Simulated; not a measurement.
# Simulated STM of Cu(110)-(3x1)-Pb surface alloy, part 3 of 3

Wanted: filled- and empty-state images of Cu(110)-(3x1)-Pb surface alloy.

Plane-wave DFT, PBE, built-in PAW (the session's first sound run).

So far, work function, upper face (eV): step 2 (relaxing the slab) 4.12; step 3 (band densities for the images) 4.10.

## Step 4: Another functional: hamiltonian.xc = "r2scan"

This step: plane-wave DFT, r2SCAN, built-in PAW; Tersoff-Hamann images, but for the change named below.

The geometry is kept and the functional is r2SCAN; other changes against the main runs: but for the change named below files and cutoff 420 → 500.

input.yaml reads:

```yaml
crystal:
  lattice:
    - [3.61, 0.0, 0.0]
    - [0.0, 7.6579664403, 0.0]
    - [0.0, 0.0, 22.6293109602]
  atoms:
    - { symbol: Cu, position: [0.0, 1.7e-09, 0.3756190374] }
    - { symbol: Cu, position: [0.0, 0.3333333317, 0.3756190374] }
    - { symbol: Cu, position: [0.0, 0.6666666667, 0.3756190374] }
    - { symbol: Cu, position: [0.5, 0.1666666667, 0.4320205665] }
    - { symbol: Cu, position: [0.5, 0.5000000017, 0.4320205665] }
    - { symbol: Cu, position: [0.5, 0.8333333317, 0.4320205665] }
    - { symbol: Cu, position: [0.0, -0.0013027349, 0.4881171869] }
    - { symbol: Cu, position: [0.0, 0.3346360683, 0.4881171869] }
    - { symbol: Cu, position: [0.0, 0.6666666667, 0.4904718006] }
    - { symbol: Cu, position: [0.5, 0.1666666667, 0.5457743012] }
    - { symbol: Cu, position: [0.5, 0.5004121339, 0.5470276872] }
    - { symbol: Cu, position: [0.5, 0.8329211994, 0.5470276872] }
    - { symbol: Cu, position: [0.0, 0.0052177431, 0.5983311991] }
    - { symbol: Cu, position: [0.0, 0.3281155903, 0.5983311991] }
    - { symbol: Pb, position: [0.0, 0.6666666667, 0.6345161079] }
kpoints:
  mp_grid: { grid: [16, 8, 1] }
hamiltonian:
  xc: r2scan
scf:
  occupations: { method: fermi_dirac, width: 0.05 }
  convergence: { dr2_threshold: 1.0e-09 }
  n_extra_bands: 30
efield:
  axis: 3
  dipole_correction: true
  ramp_position: 0.97
  ramp_width: 0.06
output:
  band_densities: [{ e_range: [-1.0, 0] }, { e_range: [0, 1.0] }]
  write_potential: true
  write_density: true
  volumetric_format: npy
```

On the command line:

```bash
> dft run input.yaml --threads 4 --pin off --max-ram 12288MiB --backend cpu --events-out ev --progress --plain --runs-dir out
```

Numbers of over 12 decimals in the logs are rounded to 6 here.

Output:

```text
[...]
Crystal: 15 atoms, lattice volume = 625.593 Å³
Basis set: ecut = 500 eV, 15957 PW (Γ), exchange–correlation on 108×240×720 points (64 copies of the dense FFT grid, shifted against one another)
Bands: 170, of which v1, the nominal top of the filled ones, is band 140 counted from 1 (139 counted from 0)
Symmetry: 4 space group operations
[...]
k-points: 45 of 128
[...]
SCF iter   1: F=—  HF=-104752.886960 eV  |F-HF|=—  |Δ(HF+E_count)|=         —  Δρ=2.29e-2  dr2=2.16e0  dr2_τ=1.68e-2  ethr=1.77e-3  p=0.014 e·Å  D=4.08e-3 V/Å  ΔV_dip=-0.09 eV  dr2_dipole=9.89e-2  V_vac-E_F(+/−)=4.45/4.54 eV  ⟨swp⟩=8.1  Hψ=33314  notcnv=0  defer=562
[...]
SCF iter  19: F=-104752.613337 eV  HF=-104752.613337 eV  |F-HF|=5.82e-11  |Δ(HF+E_count)|=  1.75e-10  Δρ=1.51e-7  dr2=1.70e-10  dr2_τ=4.35e-13  ethr=1.00e-12  p=0.039 e·Å  D=1.12e-2 V/Å  ΔV_dip=-0.25 eV  dr2_dipole=4.68e-13  V_vac-E_F(+/−)=4.19/4.44 eV  ⟨swp⟩=4.9  Hψ=19834  notcnv=0
SCF 1 converged in 19 iterations: F = -104752.613337 eV  dr2 = 1.70e-10
[...]
SCF converged after 19 iterations
an eigenvalue changed by more than its tolerance at an iteration that met the thresholds in force, so the SCF went on 2 times, its first undamped step at iteration 15: the last check found none over its tolerance
Free energy (F): -104752.613337 eV
[...]
Internal energy: -104752.570147 eV  (E = F + TS)
E sigma→0 (E₀):  -104752.591742 eV
Entropy (-TS):   -0.043190 eV (-2.879 meV/atom)
Fermi energy:    1.934117 eV
Dipole field:    D = 0.011225 V/Å  (p = 0.038806 e·Å, saw-weighted, corrected)
Work function:   Φ+ = 4.1908 eV   Φ− = 4.4448 eV
[...]
--- Band table (eV; the first three rows and the last of 45) ---
  k-point 0: bands = [... 136 lower, 0.4465, 0.4972, 1.0650, 1.4478, 1.9593, 3.2855, 4.0302, 4.5635, ... 26 higher]
  k-point 1: bands = [... 136 lower, 0.4730, 0.5728, 0.9997, 1.4500, 2.1446, 3.2238, 3.9111, 4.6336, ... 26 higher]
  k-point 2: bands = [... 136 lower, 0.6211, 0.8785, 1.0069, 1.5027, 2.4811, 3.1119, 3.4469, 4.0006, ... 26 higher]
  k-point 44: bands = [... 136 lower, 1.0697, 1.1308, 1.4824, 1.5218, 1.7161, 2.2716, 2.5167, 2.9099, ... 26 higher]
--- Band densities, each state counted as filled ---
  window                                       electrons  max residual (eV)  cut levels
  e_range: [-1, 0]                              5.875000             2.1e-6           0
  e_range: [0, 1]                               4.703125             4.9e-4           0
```

Wall time 7.9 min (4 threads of Intel Xeon Platinum 8488C (Sapphire Rapids), shared host); peak memory 8 GiB.

Numbers from this step:

- energy at zero smearing: -104752.5917 eV
- work function, upper face: 4.191 eV
- work function, lower face: 4.445 eV
- dipole along the normal: 0.03881 e·Å
- decay constant at -1 V: 1.171 Å⁻¹
- decay constant at +1 V: 1.083 Å⁻¹
- step between the vacuum levels: -0.2540 eV

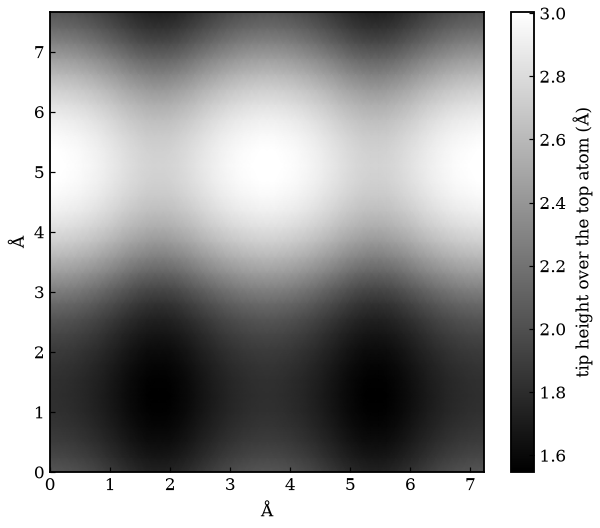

Tip height over the top atom over a1 and a2. Constant current at the density 5.415e-04 e/Å^3, sample bias -1 V. The cell is repeated, with its origin at the lower left corner.

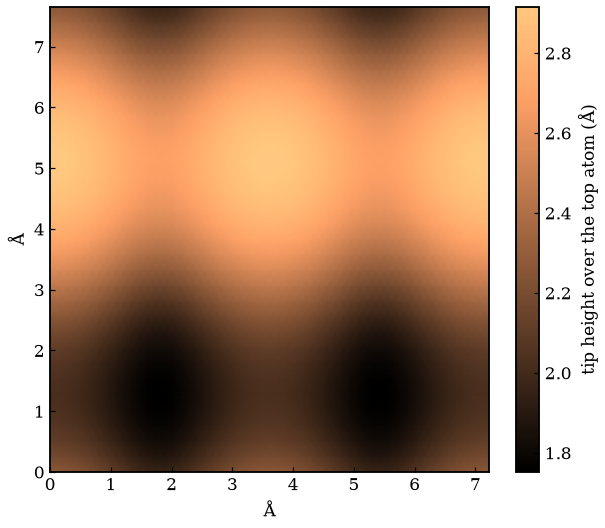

Tip height over the top atom over a1 and a2. Constant current at the density 5.625e-04 e/Å^3, sample bias +1 V. The cell is repeated, with its origin at the lower left corner.

The work function comes to 4.19 eV, +0.09 eV from the first level.

## Step 5: Another functional: hamiltonian.xc = "rpbe"

This step: plane-wave DFT, RPBE, built-in PAW; Tersoff-Hamann images, but for the change named below.

The geometry is kept and the functional is RPBE; other changes against the main runs: but for the change named below files.

input.yaml, as its differences from that of step 4:

```diff
@@ -24,3 +24,3 @@
 hamiltonian:
-  xc: r2scan
+  xc: rpbe
 scf:
```

Output:

```text
[...]
Crystal: 15 atoms, lattice volume = 625.593 Å³
Basis set: ecut = 420 eV, 12171 PW (Γ)
Bands: 170, of which v1, the nominal top of the filled ones, is band 140 counted from 1 (139 counted from 0)
Symmetry: 4 space group operations
[...]
k-points: 45 of 128
[...]
SCF iter   1: F=—  HF=-104742.727126 eV  |F-HF|=—  |Δ(HF+E_count)|=         —  Δρ=5.89e-3  dr2=3.71e-1  ethr=1.77e-3  p=0.014 e·Å  D=4.08e-3 V/Å  ΔV_dip=-0.09 eV  dr2_dipole=8.10e-2  V_vac-E_F(+/−)=4.02/4.11 eV  ⟨swp⟩=8.0  Hψ=33039  notcnv=0  defer=541
[...]
SCF iter  14: F=-104742.714582 eV  HF=-104742.714582 eV  |F-HF|=3.29e-9  |Δ(HF+E_count)|=   7.20e-9  Δρ=4.29e-7  dr2=8.26e-10  ethr=1.00e-12  p=0.048 e·Å  D=1.39e-2 V/Å  ΔV_dip=-0.31 eV  dr2_dipole=3.01e-11  V_vac-E_F(+/−)=3.96/4.27 eV  ⟨swp⟩=15.6  Hψ=35143  notcnv=0
SCF 1 converged in 14 iterations: F = -104742.714582 eV  dr2 = 8.26e-10
[...]
SCF converged after 14 iterations
Free energy (F): -104742.714582 eV
[...]
Internal energy: -104742.668908 eV  (E = F + TS)
E sigma→0 (E₀):  -104742.691745 eV
Entropy (-TS):   -0.045674 eV (-3.045 meV/atom)
Fermi energy:    2.182151 eV
Dipole field:    D = 0.013888 V/Å  (p = 0.048013 e·Å, saw-weighted, corrected)
Work function:   Φ+ = 3.9590 eV   Φ− = 4.2732 eV
[...]
--- Band table (eV; the first three rows and the last of 45) ---
  k-point 0: bands = [... 136 lower, 0.7755, 0.8316, 1.3459, 1.7122, 2.1881, 3.4495, 4.1840, 4.6853, ... 26 higher]
  k-point 1: bands = [... 136 lower, 0.8079, 0.8968, 1.2827, 1.7151, 2.3696, 3.3921, 4.0548, 4.7377, ... 26 higher]
  k-point 2: bands = [... 136 lower, 0.9406, 1.1703, 1.3032, 1.7672, 2.7024, 3.2846, 3.6227, 4.1398, ... 26 higher]
  k-point 44: bands = [... 136 lower, 1.3625, 1.4216, 1.7482, 1.7936, 1.9869, 2.4991, 2.7377, 3.0963, ... 26 higher]
--- Band densities, each state counted as filled ---
  window                                       electrons  max residual (eV)  cut levels
  e_range: [-1, 0]                              6.265625             1.4e-6           0
  e_range: [0, 1]                               4.859375             4.9e-4           0
```

It took 3.5 min on 4 threads; peak memory 5.7 GiB; 14 min of CPU time.

This step gave:

```
energy at zero smearing        : -104742.6917 eV
work function, upper face      : 3.959 eV
work function, lower face      : 4.273 eV
dipole along the normal        : 0.04801 e·Å
decay constant at -1 V         : 1.100 Å⁻¹
decay constant at +1 V         : 1.011 Å⁻¹
step between the vacuum levels : -0.3143 eV
```

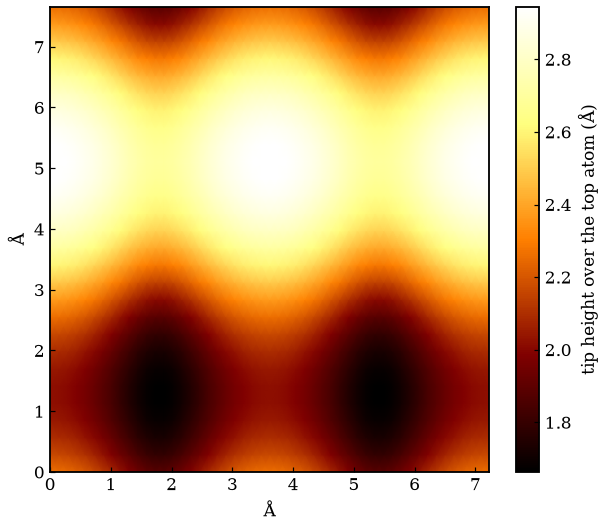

Tip height over the top atom over a1 and a2. Constant current at the density 6.855e-04 e/Å^3, sample bias +1 V. The cell is repeated, with its origin at the lower left corner.

The work function comes to 3.96 eV, -0.15 eV from the first level.

## Step 6: The same run with other settings

This step: plane-wave DFT, PBE, built-in PAW; Tersoff-Hamann images.

A run with a changed input: it repeats the earlier run that gave the images with kpoints.mp_grid.grid from [16, 8, 1] to [4, 2, 1]; its output block differs too.

input.yaml, as its differences from that of step 5:

```diff
@@ -22,5 +22,5 @@
 kpoints:
-  mp_grid: { grid: [16, 8, 1] }
+  mp_grid: { grid: [4, 2, 1] }
 hamiltonian:
-  xc: rpbe
+  xc: pbe
 scf:
```

Output:

```text
[...]
Crystal: 15 atoms, lattice volume = 625.593 Å³
Basis set: ecut = 420 eV, 12171 PW (Γ)
Bands: 170, of which v1, the nominal top of the filled ones, is band 140 counted from 1 (139 counted from 0)
Symmetry: 4 space group operations
[...]
k-points: 6 of 8
[...]
SCF iter   1: F=—  HF=-104653.941925 eV  |F-HF|=—  |Δ(HF+E_count)|=         —  Δρ=2.55e-3  dr2=1.38e-1  ethr=1.77e-3  p=0.014 e·Å  D=4.08e-3 V/Å  ΔV_dip=-0.09 eV  dr2_dipole=3.31e-2  V_vac-E_F(+/−)=4.14/4.23 eV  ⟨swp⟩=7.7  Hψ=4341  notcnv=0  defer=70
[...]
SCF iter  16: F=-104653.943630 eV  HF=-104653.943630 eV  |F-HF|=1.98e-9  |Δ(HF+E_count)|=   2.92e-9  Δρ=3.05e-7  dr2=7.33e-10  ethr=1.00e-12  p=0.051 e·Å  D=1.46e-2 V/Å  ΔV_dip=-0.33 eV  dr2_dipole=6.79e-11  V_vac-E_F(+/−)=4.08/4.42 eV  ⟨swp⟩=15.3  Hψ=5309  notcnv=0
SCF 1 converged in 16 iterations: F = -104653.943630 eV  dr2 = 7.33e-10
[...]
SCF converged after 16 iterations
Free energy (F): -104653.943630 eV
[...]
Internal energy: -104653.881525 eV  (E = F + TS)
E sigma→0 (E₀):  -104653.912578 eV
Entropy (-TS):   -0.062106 eV (-4.140 meV/atom)
Fermi energy:    2.039866 eV
Dipole field:    D = 0.014639 V/Å  (p = 0.050610 e·Å, saw-weighted, corrected)
Work function:   Φ+ = 4.0848 eV   Φ− = 4.4161 eV
[...]
--- Band table (eV; the first three rows and the last of 6) ---
  k-point 0: bands = [... 136 lower, 0.6106, 0.6669, 1.1958, 1.5575, 2.0291, 3.2986, 4.0240, 4.5505, ... 26 higher]
  k-point 1: bands = [... 136 lower, 0.8551, 1.5655, 1.8449, 1.8841, 2.2526, 2.5301, 3.0787, 3.6075, ... 26 higher]
  k-point 2: bands = [... 136 lower, 0.9421, 0.9943, 1.4812, 1.6821, 2.4420, 2.7891, 3.0135, 3.9260, ... 26 higher]
  k-point 5: bands = [... 136 lower, 1.2095, 1.2760, 1.6057, 1.6545, 1.8635, 2.3438, 2.5841, 2.9550, ... 26 higher]
--- Band densities, each state counted as filled ---
  window                                       electrons  max residual (eV)  cut levels
  e_range: [-1, 0]                              6.500000             2.3e-6           0
  e_range: [0, 1]                               5.500000             5.0e-4           0
```

The job ended after 27 s (4 threads; peak memory 2.1 GiB).

```
                                    quantity  this run  earlier run  difference
              work function, upper face (eV)     4.085        4.104      -0.020
              work function, lower face (eV)     4.416        4.449      -0.033
               dipole along the normal (e·Å)   0.05061      0.05263     -0.0020
                decay constant at -1 V (Å⁻¹)     1.094        1.125      -0.031
corrugation at -1 V, setpoint from 2.5 Å (Å)     1.359        1.504       -0.14
                decay constant at +1 V (Å⁻¹)     1.056        1.043       0.013
corrugation at +1 V, setpoint from 2.5 Å (Å)     1.321        1.270       0.050
```

What moves beyond 0.01 in its unit (for the dipole 0.5 % and 5e-5 e·Å, for corrugations under 0.1 Å a tenth of their size): corrugation at -1 V, setpoint from 2.5 Å (-0.145 Å), dipole along the normal (-0.00202 e·Å), corrugation at +1 V, setpoint from 2.5 Å (+0.0503 Å), work function, lower face (-0.0327 eV) and decay constant at -1 V (-0.0312 Å⁻¹), among others.

The change shows in the results, which are not taken further.

## Step 7: A changed input

An input spoilt on purpose, to show how the run answers: it repeats the earlier run that gave the images with basis.ecutwfc to 520 ev, and scf.max_iter set to 80; its output block differs too.

input.yaml, as its differences from that of step 6:

```diff
@@ -22,3 +22,3 @@
 kpoints:
-  mp_grid: { grid: [4, 2, 1] }
+  mp_grid: { grid: [16, 8, 1] }
 hamiltonian:
@@ -29,2 +29,3 @@
   n_extra_bands: 30
+  max_iter: 80
 efield:
@@ -39 +40,3 @@
   volumetric_format: npy
+basis:
+  ecutwfc: "520 ev"
```

Output:

```text
Error: YAML parse error: error: line 42 column 12: unknown unit factor `ev` — a unit is read by its exact case: `eV` is a unit here, `ev` is not
  --> <input>:42:12
   |
40 |   volumetric_format: npy
41 | basis:
42 |   ecutwfc: "520 ev"
   |            ^ unknown unit factor `ev` — a unit is read by its exact case: `eV` is a unit here, `ev` is not
```

It took 0.03 s on 4 threads; peak memory 0.032 GiB.

The input was rejected at the start.

The program's message: “Error: YAML parse error: error: line 42 column 12: unknown unit factor `ev` — a unit is read by its exact case: `eV` is a unit here, `ev` is not”

The fault put into the input: a cutoff in the wrong unit.

## Step 8: What came out

```yaml
work_function: 4.10 eV
filled_states_sample_bias_minus_0p3_v_setpoint_the_mean_density_at_4_a: corrugation 1.2 Å, highest over Pb
filled_states_sample_bias_minus_1_v_setpoint_the_mean_density_at_2p5_a: corrugation 1.5 Å, highest over Pb
filled_states_sample_bias_minus_1_v_setpoint_the_mean_density_at_4_a: corrugation 1.1 Å, highest over Pb
filled_states_sample_bias_minus_2_v_setpoint_the_mean_density_at_2p5_a: corrugation 1.3 Å, highest over Pb
filled_states_sample_bias_minus_2_v_setpoint_the_mean_density_at_4_a: corrugation 1.00 Å, highest over Pb
empty_states_sample_bias_plus_0p3_v_setpoint_the_mean_density_at_2p5_a: corrugation 1.3 Å, highest over Pb
empty_states_sample_bias_plus_0p3_v_setpoint_the_mean_density_at_4_a: corrugation 0.83 Å, highest over Pb
empty_states_sample_bias_plus_1_v_setpoint_the_mean_density_at_2p5_a: corrugation 1.3 Å, highest over Pb
empty_states_sample_bias_plus_1_v_setpoint_the_mean_density_at_4_a: corrugation 0.85 Å, highest over Pb
empty_states_sample_bias_plus_2_v_setpoint_the_mean_density_at_2p5_a: corrugation 1.2 Å, highest over Pb
empty_states_sample_bias_plus_2_v_setpoint_the_mean_density_at_4_a: corrugation 0.89 Å, highest over Pb
```

The bright spots lie over Pb in the filled states and over Pb in the empty states, with corrugations from 0.83 to 1.5 Å. Between 3 and 5 Å the density falls as exp(−2κz) with κ from 0.91 to 1.16 Å⁻¹, so the current drops by a factor of 6.1 to 10 per ångström. The Tersoff-Hamann model takes an s-wave tip and leaves out forces between tip and sample. Images nearer than 3 Å are at the edge of what it can describe. The in-plane cell was held at the value typed in, not relaxed. Spin-orbit coupling is left out, which matters for the bands of elements this heavy.

[Logs are printed without paths, hosts, clocks, repeated set-up lines and the standing remarks that a program may print on its own settings, such as how far it seeks lower states.]

[Hosts, paths, dates, database ids (printed as entryN), source tags and the programs' standing remarks are cut or masked in the printed files.]
